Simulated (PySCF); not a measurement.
# C$_{5}$H$_{12}$N (SMILES [CH2]CNC(C)C) (doublet): what the fields show

```
atom    x (Å)    y (Å)    z (Å)
   C   2.4094  -0.5491  -0.6966
   C   1.7563   0.1842   0.4009
   N   0.4149  -0.3661   0.6679
   C  -0.6664   0.1103  -0.1846
   C  -1.7846  -0.9276  -0.2108
   C  -1.1848   1.4378   0.3723
   H   3.0682  -1.3696  -0.4836
   H   2.0003  -0.4902  -1.6889
   H   1.6297   1.2450   0.1690
   H   2.3273   0.0975   1.3288
   H   0.4645  -1.3803   0.6456
   H  -0.3203   0.2765  -1.2192
   H  -1.4379  -1.8566  -0.6606
   H  -2.6276  -0.5595  -0.7900
   H  -2.1207  -1.1347   0.8025
   H  -2.0104   1.8033  -0.2332
   H  -0.3995   2.1892   0.3749
   H  -1.5271   1.2963   1.3940
```

Geometry: GFN2-xTB.

The calculation used PySCF, UKS B3LYP, pcH-1 on C H N, non-relativistic, mean-field spin-orbit, GIAO.

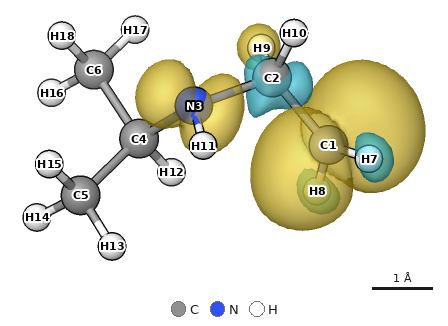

Figure 1. Isosurfaces of the spin density at +0.015 (yellow) and −0.015 e/Å³ (cyan), seen at a tilt.

### Where is the unpaired spin?

The unpaired spin (1 electron) lies mostly on C1 (about 0.7) and N3 (about 0.1), in electrons by Hirshfeld's partition.

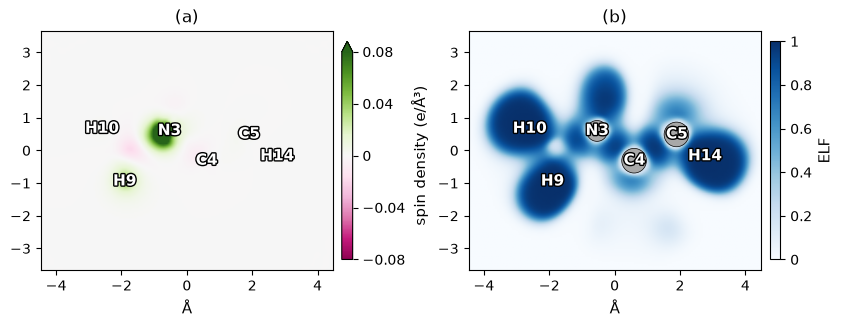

Figure 2. (a) spin density (α minus β); (b) ELF on the plane of atoms C4, C5 and H14. Grey discs cover the atomic cores in the ELF map.

### Read the bonding off the picture.

- The plane passes through N, C and H nuclei.
- C–N (1.46 Å): the ELF peaks at about 0.95 between the atoms (a shared electron pair).
- C–C (1.53 Å): the ELF peaks at about 0.95 between the atoms (localised, covalent bonding).
- C–H (1.09 Å): the ELF climbs to about 1 towards the hydrogen, as it does in any bond to H: an ordinary covalent bond to hydrogen.

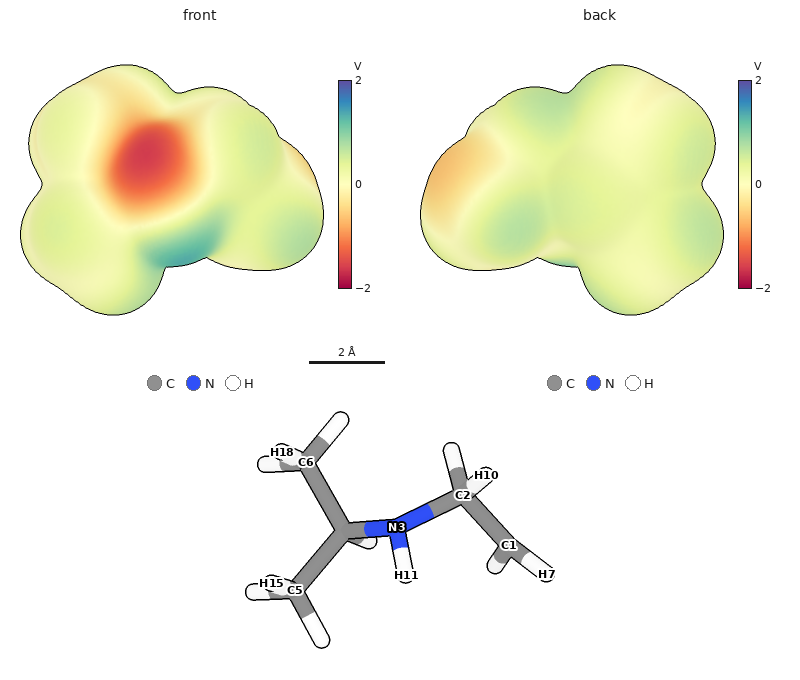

Figure 3. The molecular electrostatic potential painted on the density surface at 0.002 e/bohr³, seen from the front and from behind; red is negative and blue positive. The bare structure is drawn below in the same view.

### Which sites attract a positive test charge, and which a negative one?

A positive charge is drawn to the negative regions and a negative charge to the positive ones. The most negative region (about −1.6 V) lies over N3, the most positive (about +1.2 V) over H11. N3 is a likely acceptor of a hydrogen bond.

Cost: the PySCF run behind this (18 atoms in its input) took 52 s (wall time) on one thread of Arm Neoverse V1, with a peak memory of 0.97 GiB. The host was shared with other jobs.
